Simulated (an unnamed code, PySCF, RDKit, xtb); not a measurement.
**MgB3H3O: from the formula to a structure**

Only the formula MgB3H3O is given. Aim: find the structure of lowest free energy at 400 K, then its properties.

Plan: many cheap relaxations first (GFN2-xTB), then density-functional screening, relaxation at B3LYP/6-31G*, vibrations and a final energy. The numbers are computed, not measured.

7 further runs of the same task are left out: 7 set aside as unsound or not needed.

## Step 1: Drawing up candidates

A program enumerates the bonding patterns with one Lewis structure each (two rings at most, one unusual centre or charged pair), with their diastereomers. O–O, O–halogen and N–halogen bonds and N–N–N chains are not drawn. That gives 42 candidates.

c016 OB1[BH][Mg][BH]1; c020 B[B]1B[O][Mg]1; c038 [BH2][Mg]/[B]=B/O; c067 [BH2][Mg]/[B]=B\O; c082 [MgH][B]1BOB1; c096 B=BB[O][MgH]; c097 O/B=B\[BH][MgH]; c099 BO/B=[B]/[MgH]; c159 B1B[O][Mg][BH]1; c179 [BH2][Mg][B]1BO1; c189 B/B=[B]/[Mg][OH]; c202 B=B[O][Mg][BH2]; c203 BB1O[B]1[MgH]; c230 B[B]1[Mg][B]1O; c240 B=B[B](O)[MgH]; c278 B/B=B\[O][MgH]; c282 BO[B]1[BH][Mg]1; c305 O/B=B/[BH][MgH]; c336 B=[B][Mg][O]B; c389 B/B=B/[O][MgH]; c453 [MgH][B]1BBO1; c460 B=[B][Mg][BH]O; c494 OB1B[B]1[MgH]; c661 O[B]1B[BH][Mg]1; c711 BB[B]1[O][Mg]1; c712 B[BH][Mg][B]=O; c729 O=BB[BH][MgH]; c738 B[B]([MgH])B=O; c769 B1[BH][Mg][BH]O1; c780 [OH][Mg][B]1BB1; c787 BB1[BH][Mg][O]1; c811 [MgH][BH]B1BO1; c839 B=BO[BH][MgH]; c866 B=B[BH][Mg][OH]; c901 OB/B=[B]/[MgH]; c924 [BH2][Mg][BH]B=O; c947 B[B]1O[BH][Mg]1; c966 BO/B=[B]\[MgH]; c971 B/B=[B]\[Mg][OH]; c977 [MgH][O]B1BB1; and 2 more.

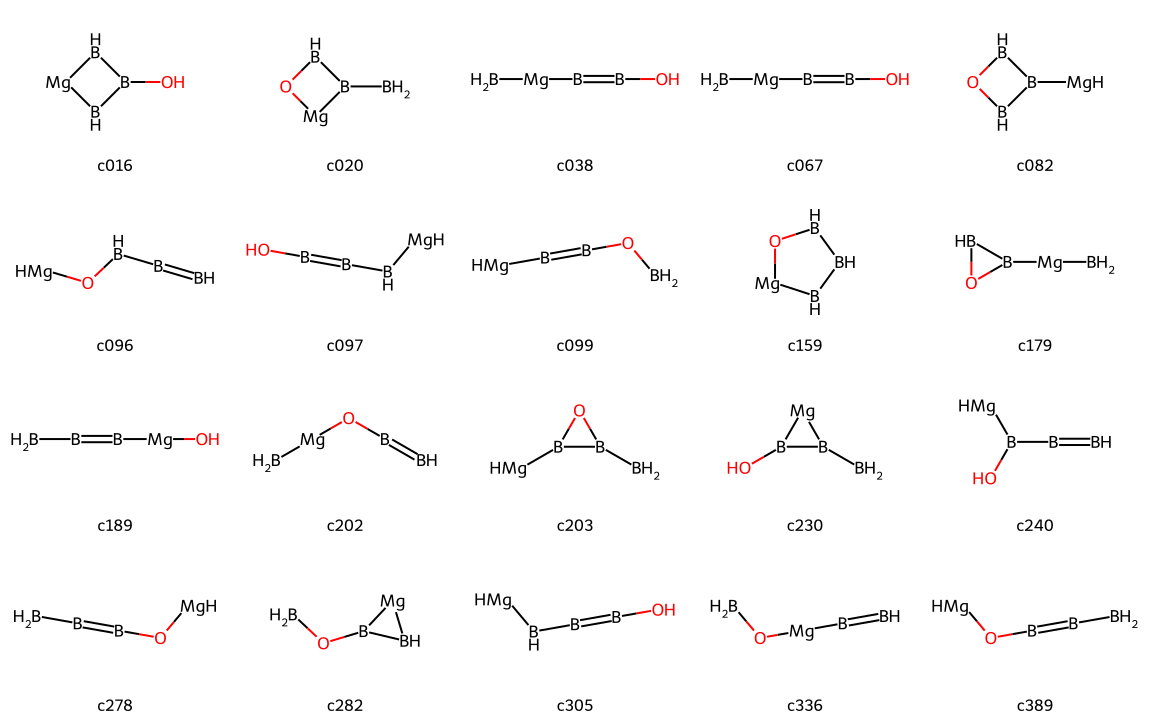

Structural formulas of the candidates (the first 20).

Candidates are built by distance geometry, with a force field where one applies, in up to four conformers (letters a to d). 6 starts with atoms placed at random are added, to find patterns that the rules miss.

## Step 2: Cheap relaxation of all starts

All 56 starts are relaxed the same way. One of them, c097a (enumerated, embedded by distance geometry and UFF), in full:

start.xyz reads:

```xyz
8
c097a
B     -0.237939    -0.052433     0.738959
B     -0.782687    -1.190413    -0.314412
B     -1.498492    -2.649429    -0.347724
Mg     0.550590    -2.592380    -1.252512
O     -0.356729     0.365873    -2.180436
H     -0.075775     0.273205    -1.222845
H     -2.175840    -1.676653    -0.276711
H      2.090194    -2.498723    -2.029038
```

Command:

```console
$ xtb start.xyz --gfn 2 --opt
```

Log (excerpt; [...] marks lines left out):

```text
* xtb version 6.7.1
[...]
          :  # basis functions                  29          :
[...]
          :  # electrons                        20          :
[...]
          :  Hamiltonian                  GFN2-xTB          :
[...]
          :  net charge                          0          :
          :  unpaired electrons                  0          :
[...]
   *** convergence criteria satisfied after 62 iterations ***
[...]
   *** GEOMETRY OPTIMIZATION CONVERGED AFTER 67 ITERATIONS ***
[...]
   *** convergence criteria satisfied after 3 iterations ***
[...]
         ::                     SUMMARY                     ::
         :::::::::::::::::::::::::::::::::::::::::::::::::::::
         :: total energy              -9.759097071430 Eh    ::
         :: gradient norm              0.000377864260 Eh/a0 ::
         :: HOMO-LUMO gap              2.181458492613 eV    ::
         ::.................................................::
         :: SCC energy                -9.863447167180 Eh    ::
         :: -> isotropic ES            0.087087813041 Eh    ::
         :: -> anisotropic ES          0.005752922721 Eh    ::
         :: -> anisotropic XC         -0.006684212010 Eh    ::
         :: -> dispersion             -0.003828552038 Eh    ::
         :: repulsion energy           0.104350095750 Eh    ::
         :: add. restraining           0.000000000000 Eh    ::
         :: total charge               0.000000000000 e     ::
         :::::::::::::::::::::::::::::::::::::::::::::::::::::
[...]
        10        2.0000           -0.2972587              -8.0888 (HOMO)
        11                         -0.2170916              -5.9074 (LUMO)
[...]
          | TOTAL ENERGY               -9.759097071430 Eh   |
          | GRADIENT NORM               0.000377864260 Eh/α |
          | HOMO-LUMO GAP               2.181458492613 eV   |
           -------------------------------------------------
[...]
```

## Step 3: What the search left

53 of the 56 relaxations converged; 15 ended on a minimum already found. 38 distinct structures remain, the lowest 22 here:

```
label             start                     SMILES after     spin  energy (kcal/mol)           note
c769a             drawn  [BH]12[BH]34[O]5[BH]13[Mg]254 ‡  singlet                0.0  bonds changed
c977a  drawn and random        [BH]1[BH][MgH]2[O][B]12 ‡  singlet                0.3  bonds changed
c020a             drawn        [BH]1[B]2[BH2][Mg][O]12 ‡  singlet                0.5  bonds changed
c159a             drawn        [BH]1[O][Mg]2[BH][BH]12 ‡  singlet                4.0  bonds changed
c738c             drawn          [O][B][B]1[BH2][MgH]1 ‡  singlet               11.1  bonds changed
c738b             drawn          [BH2][B]1[MgH][B]1[O] ‡  singlet               11.9  bonds changed
c082a             drawn      [MgH]1[B]2[BH]3[BH]2[O]13 ‡  singlet               12.3  bonds changed
c099a             drawn                  BO[B]1[BH][Mg]1  singlet               12.5  bonds changed
c282a             drawn      [O]1[BH2]2[BH]3[Mg][B]132 ‡  singlet               14.5  bonds changed
c787a             drawn          [BH2][B]1[O][BH]1[Mg] ‡  singlet               18.6  bonds changed
c203a             drawn        [BH2][B]1[B]2[MgH][O]12 ‡  singlet               20.0  bonds changed
c811a             drawn      [BH]1[O]2[MgH]3[BH][B]123 ‡  singlet               20.5  bonds changed
c453a             drawn      [BH]1[BH]2[O]3[MgH][B]123 ‡  singlet               21.1  bonds changed
c947a             drawn        [BH]1[O][B]2[BH2][Mg]12 ‡  singlet               23.2  bonds changed
c712a  drawn and random        [B]1[O][Mg]12[BH][BH2]2 ‡  singlet               23.8  bonds changed
c966a             drawn        [BH]1[BH2][O]2[Mg][B]12 ‡  singlet               33.6  bonds changed
c901b             drawn        [BH]1[OH][Mg]2[BH][B]12 ‡  singlet               38.0  bonds changed
c661a             drawn      [BH]1[BH]2[Mg]3[OH][B]123 ‡  singlet               48.6  bonds changed
c179b             drawn        [BH2][Mg]1[B]2[BH][O]21 ‡  singlet               50.9  bonds changed
c202a             drawn        [BH2][Mg]12[BH][B]1[O]2 ‡  singlet               52.1  bonds changed
 c538            random           [BH3][B]1[O][B]1[Mg] ‡  singlet               52.1               
c839a             drawn                    B=[B][Mg][O]B  singlet               52.3  bonds changed
```

‡ marks the bonded skeleton alone, with all bonds drawn single: no Lewis structure was assigned that passes a check against the bond lengths.

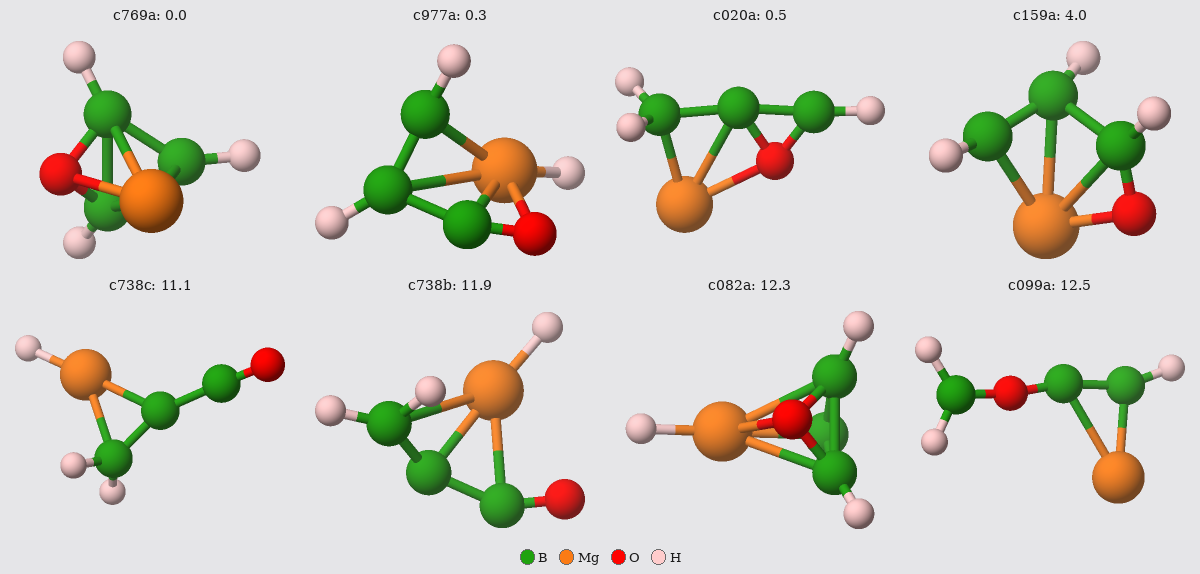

The 8 lowest minima that did not fall apart, with their GFN2-xTB energies in kcal/mol.

## Step 4: Single points on the low minima

A choice of the minima (the low ones first, few conformers of a pattern, up to a cap) and the lowest that fell apart get a single point at r2SCAN-D4/def2-SVP on the tight-binding geometry, and one at HF/STO-3G for comparison. The lowest singlets are also tried as triplets at the same geometry (label ending in t). The first, c769a:

input.yaml reads:

```yaml
crystal:
  periodic: [false, false, false]
  atoms:
    - {symbol: B, position_ang: [-2.027120, -0.969082, -0.884782]}
    - {symbol: B, position_ang: [-0.490607, -1.515369, -1.019540]}
    - {symbol: B, position_ang: [-0.556306, -0.042103, -0.310382]}
    - {symbol: Mg, position_ang: [-0.933987, -2.030842, 0.948409]}
    - {symbol: O, position_ang: [-1.839781, -0.187407, 0.292007]}
    - {symbol: H, position_ang: [-3.030121, -0.792012, -1.489923]}
    - {symbol: H, position_ang: [0.207259, -2.212169, -1.683381]}
    - {symbol: H, position_ang: [-0.102950, 1.051923, -0.345700]}
basis:
  gaussian: {orbitals: def2-SVP}
magnetization: {spin_polarized: false}
hamiltonian: {xc: {name: r2SCAN}, dispersion: d4}
scf: {lower_state_search: off}
```

Command:

```console
$ dft run input.yaml --threads 1 --pin off --max-ram 2610MiB --events-out events.jsonl --progress --plain --runs-dir runs
```

Log (excerpt; [...] marks lines left out):

```text
Warning: RAYON_NUM_THREADS=1 ignored (pool sized by the plan → 1); use --threads N
Functional definition: r2SCAN
  name "r2SCAN"
[...]
958 factors; their error is unknown
[...]
mean field -9560.56873259 eV, -351.3444205365 hartree, gradient 5.5e-6 eV, S^2 0.000000; 0 other end points of the search recorded, 0 dependent functions left out
reference -9560.56874647 eV, -351.3444210466 hartree; 19, 19 occupied and 70, 70 virtual orbitals, 958 factors
Total energy: -9560.60537405 eV, -351.3457670851 hartree
Checks for a lower state left out: stability, starts, cluster_reference, orbital_swaps, neighbouring_geometries, increment
```

It took 2.8 s on 1 thread of Arm Neoverse V1, shared host.

Relative energies in kcal/mol, each column from its lowest structure that stays in one piece:

```csv
label,SMILES,spin,GFN2-xTB,HF/STO-3G,r2SCAN-D4/def2-SVP
c769a,[BH]12[BH]34[O]5[BH]13[Mg]254 ‡,singlet,0.0,0.0,0.0
c159a,[BH]1[O][Mg]2[BH][BH]12 ‡,singlet,4.0,8.0,6.8
c977a,[BH]1[BH][MgH]2[O][B]12 ‡,singlet,0.3,14.9,10.1
c738c,[O][B][B]1[BH2][MgH]1 ‡,singlet,11.1,6.8,17.3
c020a,[BH]1[B]2[BH2][Mg][O]12 ‡,singlet,0.5,18.4,17.7
c282a,[O]1[BH2]2[BH]3[Mg][B]132 ‡,singlet,14.5,36.2,18.5
c947a,[BH]1[O][B]2[BH2][Mg]12 ‡,singlet,23.2,35.9,22.4
c769at,[BH]12[BH]34[O]5[BH]13[Mg]254 ‡,triplet,–,–,22.4
c099a,BO[B]1[BH][Mg]1,singlet,12.5,48.5,25.9
c738b,[BH2][B]1[MgH][B]1[O] ‡,singlet,11.9,29.1,25.9
c712a,[B]1[O][Mg]12[BH][BH2]2 ‡,singlet,23.8,16.3,26.2
c082a,[MgH]1[B]2[BH]3[BH]2[O]13 ‡,singlet,12.3,19.5,32.6
c159at,[BH]1[O][Mg]2[BH][BH]12 ‡,triplet,–,–,42.9
c811a,[BH]1[O]2[MgH]3[BH][B]123 ‡,singlet,20.5,36.9,43.7
c787a,[BH2][B]1[O][BH]1[Mg] ‡,singlet,18.6,54.8,46.3
c203a,[BH2][B]1[B]2[MgH][O]12 ‡,singlet,20.0,35.8,47.0
c453a,[BH]1[BH]2[O]3[MgH][B]123 ‡,singlet,21.1,39.3,52.2
c977at,[BH]1[BH][MgH]2[O][B]12 ‡,triplet,–,–,57.0
```

‡ marks the bonded skeleton alone, with all bonds drawn single: no Lewis structure was assigned that passes a check against the bond lengths.

## Step 5: Relaxing the best candidates

6 candidates are relaxed at B3LYP/6-31G* (chosen among the lowest in one piece). The first, c769a:

input.yaml, as its differences from that of step 4:

```diff
@@ -12,5 +12,10 @@
 basis:
-  gaussian: {orbitals: def2-SVP}
-magnetization: {spin_polarized: false}
-hamiltonian: {xc: {name: r2SCAN}, dispersion: d4}
-scf: {lower_state_search: off}
+  gaussian:
+    orbitals: 6-31G_st_-spherical.json
+total_charge: 0
+hamiltonian:
+  xc: {name: B3LYP}
+scf:
+  lower_state_search: "off"
+relax:
+  f_tol: 0.003
```

The basis set 6-31G* is read from a file made from the Basis Set Exchange's data (not shown).

Command:

```console
$ dft run input.yaml --threads 1 --pin off --max-ram 2610MiB --events-out events.jsonl --progress --plain --runs-dir runs
```

Log (excerpt; [...] marks lines left out):

```text
Warning: RAYON_NUM_THREADS=1 ignored (pool sized by the plan → 1); use --threads N
[...]
Functional definition: B3LYP
  name "B3LYP"
[...]
889 factors; integrals over basis functions are off by at most 3.1e-4 eV
[...]
mean field -9569.07589648 eV, -351.6570530430 hartree, gradient 3.7e-6 eV, S^2 0.000000; 0 other end points of the search recorded, 0 dependent functions left out
[...]
Atom 4 at    -1.948770     0.120953     0.074497 Å, force     0.000930    -0.000116    -0.002212 eV/Å
Atom 5 at    -3.127839    -0.917447    -1.542383 Å, force    -0.000401    -0.000073    -0.000242 eV/Å
Atom 6 at     0.178698    -2.225481    -1.587644 Å, force    -0.000199     0.000205     0.000231 eV/Å
Atom 7 at     0.053737     1.086813    -0.299508 Å, force     0.000273     0.000380     0.000041 eV/Å
Dipole moment:     0.131235    -0.607923     0.644370 e Å
Checks for a lower state left out: stability, starts, cluster_reference, orbital_swaps, neighbouring_geometries, increment
```

Run time: 49 s. Hardware: 1 thread of Arm Neoverse V1, shared host.

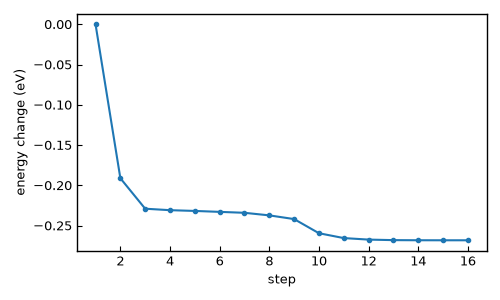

Energy along the run, all evaluated steps.

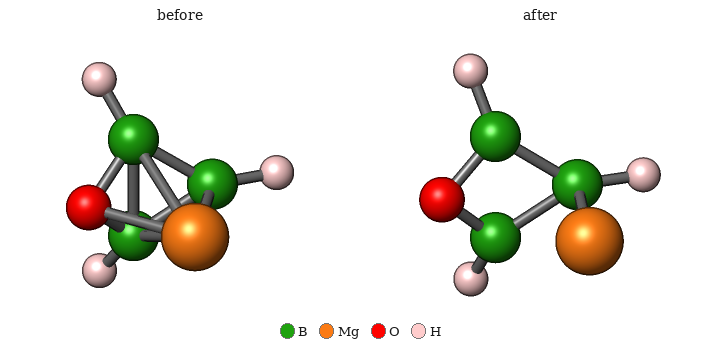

Before and after, at one scale.

After the run. Bond lengths: B1–B2 1.703 Å, B2–B3 1.703 Å, B2–Mg4 2.216 Å, B1–O5 1.415 Å, B3–O5 1.415 Å, B1–H6 1.198 Å, B2–H7 1.191 Å, B3–H8 1.198 Å. Some angles: B1–B2–B3 68.9°, B1–B2–Mg4 91.4°, B3–B2–Mg4 91.4°, B2–B1–O5 99.5°, B2–B3–O5 99.5°, B1–O5–B3 85.8°, B1–B2–H7 142.8°, B3–B2–H7 142.8°, Mg4–B2–H7 103.3°, B2–B1–H6 138.5°.

(Part 1 of 3 ends here.)
